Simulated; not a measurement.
# Quasiparticle gap of SnTe (puckered layers in the stacking of the orthorhombic crystal)

How far does one-shot GW move the PBE gap of SnTe (puckered layers in the stacking of the orthorhombic crystal)?

Program: an electronic-structure code. Level of theory: PBE, then G0W0 on it, plane waves, PAW. Results are calculated unless marked as measured.

**1. Starting point**

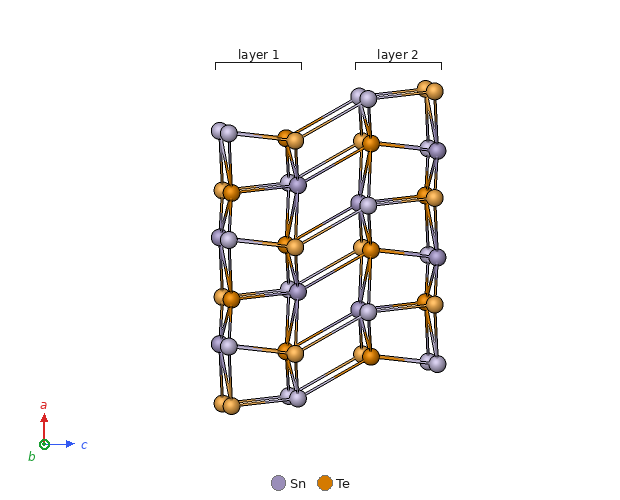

The starting structure, seen from the side, with the c axis across the page (tin purple, tellurium orange). 2×1×1 cells are drawn. Some periodic images of atoms are drawn too.

The cell holds 8 atoms: 4 Sn and 4 Te. Cell: a = 4.550 Å, b = 4.370 Å, c = 45.500 Å, α = 90.0°, β = 90.0°, γ = 90.0°. Regions: layer 1, 4 atoms (2 Sn and 2 Te); layer 2, 4 atoms (2 Sn and 2 Te). Vacuum lies along c.

The start is a generated structure, not a measured one. At the settings of the band run the largest force is still 0.06 eV/Å. Spin-orbit coupling is left out unless a step names it. The Coulomb interaction is cut off across the vacuum.

**2. Relaxing the structure**

The structure is relaxed first.

This step: DFT, PBE-D3(BJ), plane waves, PAW; PAW set soft_1.

input.yaml

```yaml
crystal:
  lattice:
    - [4.55, 0.0, 0.0]
    - [0.0, 4.37, 0.0]
    - [0.0, 0.0, 45.5]
  atoms:
    - { symbol: Sn, position: [0.09, 0.25, 0.3996725275] }
    - { symbol: Sn, position: [0.59, 0.75, 0.4690087912] }
    - { symbol: Te, position: [0.52, 0.75, 0.4065010989] }
    - { symbol: Te, position: [0.02, 0.25, 0.4621802198] }
    - { symbol: Sn, position: [0.91, 0.75, 0.6003274725] }
    - { symbol: Sn, position: [0.41, 0.25, 0.5309912088] }
    - { symbol: Te, position: [0.48, 0.25, 0.5934989011] }
    - { symbol: Te, position: [0.98, 0.75, 0.5378197802] }
  periodic: [true, true, false]
kpoints:
  mp_grid: { grid: [6, 6, 1] }
hamiltonian:
  xc: pbe
  dispersion: d3bj
  pseudopotentials: { kind: paw, paw: { folder: soft_1 } }
scf:
  occupations: { method: fermi_dirac, width: 0.02 }
relax:
  f_tol: 0.01
  max_steps: 100
  cell: {}
```

On the command line:

```sh
> dft run input.yaml --threads 3 --pin off --max-ram 92160MiB --backend cuda --events-out ev --progress --plain --runs-dir out --devices 1 --max-vram 13GiB
```

Numbers of over 12 decimals in the logs are rounded to 6 here.

What it wrote:

```text
GPUs: using 1 of 1 available (devices: 1).
Engine: dft, x86_64-unknown-linux-gnu
Pseudopotentials: kind: paw
Pseudopotential: Sn, paw, valence charge 14, recommended cutoff 420 eV (normal), soft_1/Sn.paw
Pseudopotential: Te, paw, valence charge 16, recommended cutoff 420 eV (normal), soft_1/Te.paw
Functional definition: PBE
  parameter kappa = 0.804
  parameter beta = 0.066725
  exchange = pbe_x(kappa = kappa, mu = beta*pi^2/3)
  correlation = pbe_c(beta = beta)
device memory: the entry about to start is reckoned to put 6.1 GiB on a device that reports 45.3 GiB free (of which the cap on the GPU budget leaves the run 13.0 GiB)
GPU FFT provider: cuFFT
GPU libraries: cuBLAS 13.8.2, cuFFT 12.4.0, cuSOLVER 12.3.4
Crystal: 8 atoms, lattice volume = 904.699 Å³
Basis set: ecut = 420 eV, 17793 PW (Γ), exchange–correlation on 64×60×640 points (8 copies of the dense FFT grid, shifted against one another)
Bands: 72, of which v1, the nominal top of the filled ones, is band 60 counted from 1 (59 counted from 0)
Symmetry: 4 space group operations
Space group: P21/m (ITA 11), of the structure as read, at distance tolerance 9.7e-5 Å
k-points: 16 of 36
Non-local potential: Sn, projectors of the file, l = 0: 2, l = 1: 2, l = 2: 2, l = 3: 1
Non-local potential: Te, projectors of the file, l = 0: 2, l = 1: 2, l = 2: 2, l = 3: 1
PAW form: soft (Blöchl's): semilocal exchange-correlation on the pseudo side does not see the compensation charge
PAW one-centre angular grid: Sn, 590 points (default); XC on 64 Gauss nodes
PAW one-centre angular grid: Te, 590 points (default); XC on 64 Gauss nodes
Initial density: superposition of atomic densities (neutral atoms: chi_scale 0, normalization atom)
Initial wavefunctions: pseudopotential atomic-orbital guess
GPU buffer pool allocated for 307200 grid points (all kernels)
GPU transforms: local potential and band sums: pruned to the plane-wave sphere, on 32×30×320
Functional: x = pbe(κ = 0.804, μ = 0.219515), c = pbe(β = 0.066725)
iter 1 solved again at ethr=1.05e-3 eV; its pass at ethr=3.10e-3 eV (dr2=1.26e0 eV) is discarded
SCF iter   1: F=—  HF=-52021.831802 eV  |F-HF|=—  |Δ(HF+E_count)|=         —  Δρ=8.80e-3  dr2=1.28e0  ethr=1.05e-3  ⟨swp⟩=3.2  Hψ=8587  notcnv=0  defer=2
preconditioner: auto → Resta (q_TF=auto, 1.948 Å⁻¹)  ε∞=1.9  [insulator: Δε(μ)=0.694 eV  Ē_g=8.107 eV  σ=0.020 eV  W_gap=1.00  n_scr=104 (ndim 8)  ℏωp=7.8 eV  f_vac=0.705  D(μ)=0.00/eV (n_scr^D=0)  ε∞_Penn≈1.9  vacuum switching on, ρ_ref=4.8e-3 e/Å³]
SCF iter   2: F=—  HF=-52021.620965 eV  |F-HF|=—  |Δ(HF+E_count)|=   2.11e-1  Δρ=4.56e-3  dr2=4.23e-1  ethr=1.05e-3  ⟨swp⟩=5.2  Hψ=2340  notcnv=0  defer=16
SCF iter   3: F=—  HF=-52021.672656 eV  |F-HF|=—  |Δ(HF+E_count)|=   5.17e-2  Δρ=2.86e-3  dr2=8.73e-1  ethr=3.53e-4  ⟨swp⟩=5.1  Hψ=2091  notcnv=0  defer=71
SCF iter   4: F=—  HF=-52021.590880 eV  |F-HF|=—  |Δ(HF+E_count)|=   8.18e-2  Δρ=1.37e-3  dr2=2.35e-2  ethr=3.53e-4  ⟨swp⟩=4.4  Hψ=1664  notcnv=0  defer=91
SCF iter   5: F=—  HF=-52021.591430 eV  |F-HF|=—  |Δ(HF+E_count)|=   5.49e-4  Δρ=2.99e-4  dr2=8.84e-4  ethr=1.96e-5  ⟨swp⟩=3.3  Hψ=2045  notcnv=0  defer=93
SCF iter   6: F=—  HF=-52021.591903 eV  |F-HF|=—  |Δ(HF+E_count)|=   4.74e-4  Δρ=1.23e-4  dr2=1.01e-4  ethr=7.37e-7  ⟨swp⟩=3.2  Hψ=2313  notcnv=0  defer=93
SCF iter   7: F=—  HF=-52021.591787 eV  |F-HF|=—  |Δ(HF+E_count)|=   1.16e-4  Δρ=3.58e-5  dr2=1.63e-5  ethr=8.38e-8  ⟨swp⟩=3.1  Hψ=2337  notcnv=0  defer=93
SCF iter   8: F=—  HF=-52021.592533 eV  |F-HF|=—  |Δ(HF+E_count)|=   7.45e-4  Δρ=9.97e-6  dr2=8.43e-7  ethr=1.36e-8  ⟨swp⟩=3.0  Hψ=2283  notcnv=0  defer=93
SCF iter   9: F=—  HF=-52021.592533 eV  |F-HF|=—  |Δ(HF+E_count)|=   6.10e-7  Δρ=3.44e-6  dr2=1.37e-7  ethr=7.03e-10  ⟨swp⟩=3.2  Hψ=2366  notcnv=0  defer=93
SCF iter  10: F=-52021.592533 eV  HF=-52021.592533 eV  |F-HF|=1.75e-10  |Δ(HF+E_count)|=   1.15e-8  Δρ=7.81e-7  dr2=6.68e-9  ethr=8.33e-11  ⟨swp⟩=7.4  Hψ=4724  notcnv=0
SCF 1 converged in 10 iterations: F = -52021.592533 eV  dr2 = 6.68e-9
  greatest PAW one-centre occupation: 0.998 electrons in one spin orbital (limit 2), on the Te atom at site 7 (counted from 0), in its partial waves of l = 2
relax step   1: F+E_penalty+E_count = -52021.59253329 eV  Δ(F+E_penalty+E_count) = +0.000e0 eV  max|allowed force component| = 4.843e-1 eV/Å  Δτ_max = 0.0000 Å  P = +4.338 N/m  Ω = 904.699 Å³  fix = [c, alpha, beta]  reactions: c +0.000 N/m; beta +0.000 N/m/rad  (10 SCF iters, dr2 threshold 1.00e-7 eV, accepted)
[... from here on, the SCF cycles and remarks between the steps are left out ...]
relax step   2: F+E_penalty+E_count = -52021.73948576 eV  Δ(F+E_penalty+E_count) = -1.470e-1 eV  max|allowed force component| = 4.576e-1 eV/Å  Δτ_max = 0.1844 Å  P = -0.857 N/m  Ω = 956.205 Å³  energy of the carried Pulay correction = -1.559e-3 eV  fix = [c, alpha, beta]  reactions: c -0.000 N/m; beta -0.000 N/m/rad  (8 SCF iters, dr2 threshold 8.00e-7 eV, accepted)
[...]
relax step   8: F+E_penalty+E_count = -52021.86071167 eV  Δ(F+E_penalty+E_count) = -4.386e-4 eV  max|allowed force component| = 2.682e-2 eV/Å  Δτ_max = 0.0295 Å  P = +0.076 N/m  Ω = 971.331 Å³  energy of the carried Pulay correction = -1.990e-3 eV  fix = [c, alpha, beta]  reactions: c +0.000 N/m; beta -0.000 N/m/rad  (7 SCF iters, dr2 threshold 2.14e-7 eV, accepted)
relax step   9: F+E_penalty+E_count = -52021.86158658 eV  Δ(F+E_penalty+E_count) = -8.749e-4 eV  max|allowed force component| = 1.473e-2 eV/Å  Δτ_max = 0.0244 Å  P = -0.014 N/m  Ω = 972.590 Å³  energy of the carried Pulay correction = -2.026e-3 eV  fix = [c, alpha, beta]  reactions: c -0.000 N/m; beta -0.000 N/m/rad  (7 SCF iters, dr2 threshold 4.49e-8 eV, accepted)
relax step  10: F+E_penalty+E_count = -52021.86155613 eV  Δ(F+E_penalty+E_count) = +3.045e-5 eV  max|allowed force component| = 1.506e-2 eV/Å  Δτ_max = 0.0330 Å  P = +0.012 N/m  Ω = 972.180 Å³  energy of the carried Pulay correction = -2.014e-3 eV  fix = [c, alpha, beta]  (8 SCF iters, dr2 threshold 1.36e-8 eV, rejected (line search))
relax step  11: F+E_penalty+E_count = -52021.86191018 eV  Δ(F+E_penalty+E_count) = -3.236e-4 eV  max|allowed force component| = 1.526e-3 eV/Å  Δτ_max = 0.0096 Å  P = +0.017 N/m  Ω = 971.806 Å³  energy of the carried Pulay correction = -2.004e-3 eV  fix = [c, alpha, beta]  reactions: c +0.000 N/m; beta -0.000 N/m/rad  (10 SCF iters, accepted)
relax step  12: F+E_penalty+E_count = -52021.86374710 eV  Δ(F+E_penalty+E_count) = -1.837e-3 eV  max|allowed force component| = 1.436e-3 eV/Å  Δτ_max = 0.0000 Å  P = +0.013 N/m  Ω = 971.806 Å³  fix = [c, alpha, beta]  reactions: c +0.000 N/m; beta -0.000 N/m/rad  stress off target by 1.33e-2 N/m on what of the cell is left free  SCF on the basis re-selected at this cell (its energy is not comparable with the rows above)  (8 SCF iters)
basis re-selected at this cell: Δ(F+E_penalty+E_count) = -1.837e-3 eV, ΔP = -0.005 N/m vs the last step (what re-selecting the basis moved, of the pressure what is left beyond the Pulay correction that the steps carried, after the strain that the cell walked since its last selection, with what the two solves' SCF thresholds leave and, on support functions, any second-order correction that the steps lacked; it is no measure of the basis error at this ecutwfc). The dense FFT grid was sized anew with the basis: this SCF ran on 32×32×320 points, the steps before it on 32×30×320, so part of this shift can come from that change (see relax.cell in the input reference). [rest of the remark cut]
dispersion: the relaxed geometry stands within reach of a switch of an atom's C6, across which e_disp changes (each atom's share, over what another start of this relaxation can change, by strains that relax.cell.fix and crystal.periodic leave, which move a neighbour at the mean distance by 0.05 Å at the most, and each atom moved with its periodic images by 0.025 Å at the most, and none along a coordinate that relax.c [...]
SCF converged after 8 iterations
Free energy (F): -52021.863747 eV
Harris-Foulkes:  -52021.863747 eV  (|F-HF|=1.64e-9)
Internal energy: -52021.863747 eV  (E = F + TS)
E sigma→0 (E₀):  -52021.863747 eV
Fermi energy:    -3.892696 eV
--- Per-component energies (eV) ---
  E_band       = -3021.288999
  E_kinetic    = 1349.812072
  E_local      = -461262.656209  (includes V_loc(G=0)·N_el)
  E_nonlocal   = 844.340798
  E_hartree    = 229821.603602
  E_xc         = -989.309926
  E_vxc        = -722.439777  (∫ρ·V_xc dr)
  E_paw        = -36159.320045  (= ΣΔE_a)
  E_vpaw       = -2873.555822  (= ΣTr[D̂ρ^β])
  E_aug_tail   = 0.001535  (compensation charges beyond the density's cutoff)
  E_ewald      = 214376.255289
  E_disp       = -2.590864  (pairwise vdW)
  E_smearing   = -0.000000  (= −TS)
  E_closure    = 0.000000  (closes the sum)
  Σ components = -52021.863747   (vs F -52021.863747, Δ=0.00e0)
--- Forces (eV/Å), atoms counted from 1 ---
  atom   1  Sn     0.00014159     0.00000000    -0.00052669
  atom   2  Sn    -0.00143568     0.00000000     0.00009680
  atom   3  Te    -0.00014034     0.00000000     0.00015260
  atom   4  Te    -0.00071817     0.00000000     0.00136512
  atom   5  Sn    -0.00014159     0.00000000     0.00052669
  atom   6  Sn     0.00143568     0.00000000    -0.00009680
  atom   7  Te     0.00014034     0.00000000    -0.00015260
  atom   8  Te     0.00071817     0.00000000    -0.00136512
  max |Σ_I F_I| component: 2.17e-19 eV/Å
--- 2D stress c σ (N/m, compression-positive) ---
        0.013263      -0.000000       0.000000
       -0.000000       0.011833      -0.000000
        0.000000      -0.000000       0.000000
  P = ½ c Tr σ = 0.0125 N/m
--- Band table (eV; the first three rows and the last of 16) ---
  k-point 0: bands = [... 56 lower, -5.8956, -5.8028, -5.0869, -4.8037, -3.3195, -2.0420, -1.7596 (-1.7596°), -1.6807 (-1.6807°), ... 8 higher]
  k-point 1: bands = [... 56 lower, -5.5808, -5.4947, -5.0456, -4.9761, -3.2706, -2.1481, -1.9325, -1.8073, ... 8 higher]
  k-point 2: bands = [... 56 lower, -5.3967, -5.3427, -4.8186, -4.6668, -3.3173, -3.1677, -2.9110, -2.8008, ... 8 higher]
  k-point 15: bands = [... 56 lower, -6.0324, -6.0324, -5.7972, -5.7972, -1.8440, -1.8440, -1.7085, -1.7085, ... 8 higher]
  ° read free of the cell's end (the report's vacuum.weakly_bound_levels)
--- Relaxed structure (11 steps of the walk, 9 accepted, 1 SCFs on fresh bases) ---
  F+E_penalty+E_count = -52021.86374710 eV   max|allowed force component| = 1.436e-3 eV/Å   (the final SCF, on the basis selected at the relaxed cell)
  cell:  # Å, volume = 971.8063 Å³
    - [4.699603, 0, 0]
    - [0, 4.544720, 0]
    - [0, 0, 45.5]
  atoms:
    - { symbol: Sn, position: [0.079407, 0.25, 0.399888] }
    - { symbol: Sn, position: [0.581346, 0.75, 0.463789] }
    - { symbol: Te, position: [0.517506, 0.75, 0.399160] }
    - { symbol: Te, position: [0.015813, 0.25, 0.463878] }
    - { symbol: Sn, position: [0.920593, 0.75, 0.600112] }
    - { symbol: Sn, position: [0.418654, 0.25, 0.536211] }
    - { symbol: Te, position: [0.482494, 0.25, 0.600840] }
    - { symbol: Te, position: [0.984187, 0.75, 0.536122] }
```

Wall time 76 s (1 × NVIDIA H100 80GB HBM3 (shared by 6 runs) with 3 threads of AMD EPYC 7R13 (Zen 3), shared host); peak memory 1.2 GiB; 2.4 min of CPU time.

The steps of the relaxation:

```csv
step,energy less that of the first step (eV),largest force component (eV/Å),volume (Å³)
1,0.0000,0.4843,904.70
2,-0.1470,0.4576,956.20
3,-0.2371,0.1525,947.08
4,-0.2354,0.0929,981.32
5,-0.2523,0.0482,956.36
6,-0.2609,0.0374,960.70
7,-0.2677,0.0585,972.82
8,-0.2682,0.0268,971.33
9,-0.2691,0.0147,972.59
10,-0.2690,0.0151,972.18
11,-0.2694,0.0015,971.81
12*,-0.2712,0.0014,971.81
```

Relaxation steps marked * repeat the geometry before them on a plane-wave basis chosen anew for their cell, so energy and pressure can jump there. Relaxation steps 4, 10 were tried and not accepted.

Forces are held to the 4 operations that the run works with; a distortion that breaks them can't arise in this run.

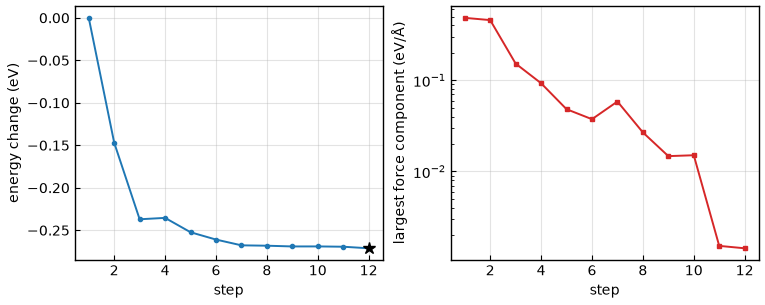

Energy and largest force along the relaxation. Stars mark steps on a basis chosen anew.

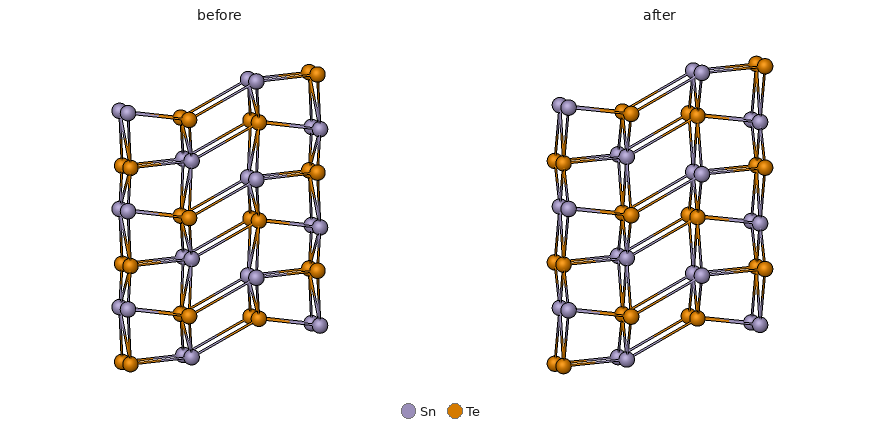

Before and after, at one scale.

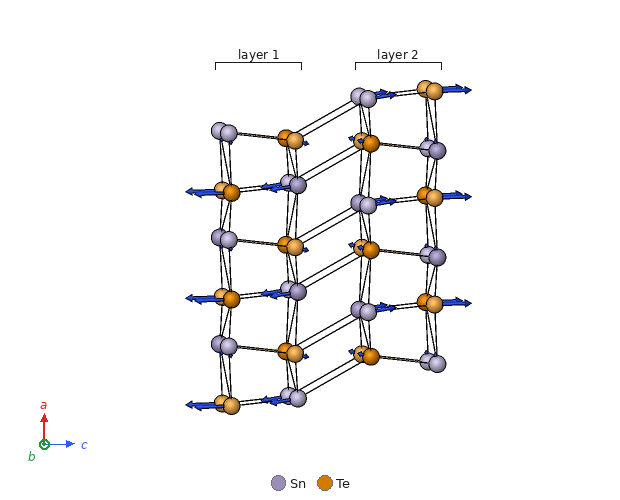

Displacements in the relaxation, exaggerated, measured against the changing cell; the longest in the cell stands for 0.33 Å. 2×1×1 cells are drawn. Some periodic images of atoms are drawn too.

| cell as run | before | after | change |
| --- | --- | --- | --- |
| a (Å) | 4.550 | 4.700 | +3.3 % |
| b (Å) | 4.370 | 4.545 | +4.0 % |

The atoms that moved most (Å, along periodic axes as changes of fractional coordinates times the final cell, across vacuum about the mean position):

| atom | dx | dy | dz | length |
| --- | --- | --- | --- | --- |
| Te7 | 0.012 | 0.000 | 0.334 | 0.334 |
| Te3 | -0.012 | 0.000 | -0.334 | 0.334 |
| Sn2 | -0.041 | 0.000 | -0.237 | 0.241 |
| Sn6 | 0.041 | 0.000 | 0.237 | 0.241 |
| Te8 | 0.020 | 0.000 | -0.077 | 0.080 |
| Te4 | -0.020 | 0.000 | 0.077 | 0.080 |
| Sn5 | 0.050 | 0.000 | -0.010 | 0.051 |
| Sn1 | -0.050 | 0.000 | 0.010 | 0.051 |

The program's warnings for this run: band table not solved further; dispersion switch in reach; relaxed geometry near dispersion switch.

[end of part 1 of 3]

[Paths, hosts, dates, memory and timing lines, banners, echoed tables and standing remarks are left out of the program output.]

[Logs are printed without paths, hosts, clocks, repeated set-up lines and the standing remarks that a program may print on its own settings, such as how far it seeks lower states.]

[Runs of the session that timed out or met a known fault of the program may be left out.]

[Cells called generated may have been cut or substituted from an entry of the Crystallography Open Database or the Materials Project.]

[Hosts, paths, dates, database ids (printed as entryN), source tags and the programs' standing remarks are cut or masked in the printed files.]
